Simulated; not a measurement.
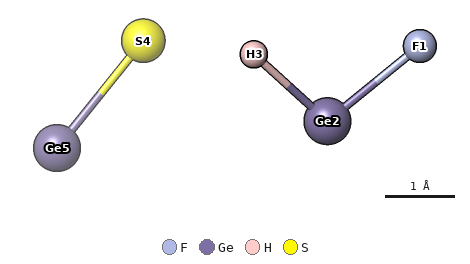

Fig. 1: The structure (ball-and-stick view, seen at an oblique angle; atoms are numbered from 1 in the order of the input). Sticks mark near contacts. Bond lengths as drawn: F–Ge 1.76 Å, Ge–H 1.61 Å and Ge–S 2.01 Å.

## Single-point calculation of Ge$_{2}$HSF

Ge$_{2}$HSF, computed with HSE06/def2-TZVP, RKS, dispersion D3(BJ)-ATM.

**The input**
```yaml
crystal:
  periodic: [false, false, false]
  atoms:
    - {symbol: F, position_ang: [0.675770, 1.034230, 0.474130]}
    - {symbol: Ge, position_ang: [-0.654230, 0.216830, -0.331170]}
    - {symbol: H, position_ang: [-0.021530, -1.251070, -0.142970]}
    - {symbol: S, position_ang: [-2.178130, -2.239170, 1.299120]}
    - {symbol: Ge, position_ang: [-3.501500, -2.902170, -0.063820]}
basis:
  gaussian: {orbitals: def2-TZVP}
hamiltonian: {xc: hse06, dispersion: d3bjatm}
```

Launched with:
```bash
dft run job.yaml --threads 1 --pin off --max-ram 2610MiB --events-out events.jsonl --progress --plain --runs-dir runs
```

**Log**
```
Functional definition: HSE06
  name "HSE06"
  parameter a = 0.25
  parameter omega = 0.11/bohr
  exchange = pbe_x - a*pbe_x_sr(omega) + a*exact_x_sr(omega)
  correlation = pbe_c
1273 factors; their error is unknown
74 factors; integrals over basis functions are off by at most 1.5e-6 eV
mean field evaluation 1: about -126581.4957 eV, gradient 4.7e1 eV
mean field evaluation 2: about -126546.4464 eV, gradient 1.3e2 eV
mean field evaluation 4: about -126585.2602 eV, gradient 1.3e1 eV
mean field evaluation 8: about -126585.7619 eV, gradient 1.9e-1 eV
mean field evaluation 16: about -126586.3426 eV, gradient 1.0e-4 eV
mean field -126586.34264642 eV, -4651.9622889511 hartree, gradient 4.1e-5 eV, S^2 0.000000; 0 other end points of the search recorded, 0 dependent functions left out
reference -126586.34267848 eV, -4651.9622901293 hartree; 45, 45 occupied and 125, 125 virtual orbitals, 1273 factors
Total energy: -126586.47024402 eV, -4651.9669780764 hartree
```

**Key numbers**

| quantity | value |
| --- | --- |
| outcome | converged |
| total energy | −4651.966978 hartree |
| SCF energy | −4651.962290 hartree |
| dispersion energy | −0.004688 hartree |
| basis functions | 170 |
| SCF solution under orbital rotations | stable |
| hardware | 1 thread of Intel Xeon @ 2.70GHz, 189 GiB of memory available, shared host |
| wall time | 11 s |
| peak memory | 0.42 GiB |
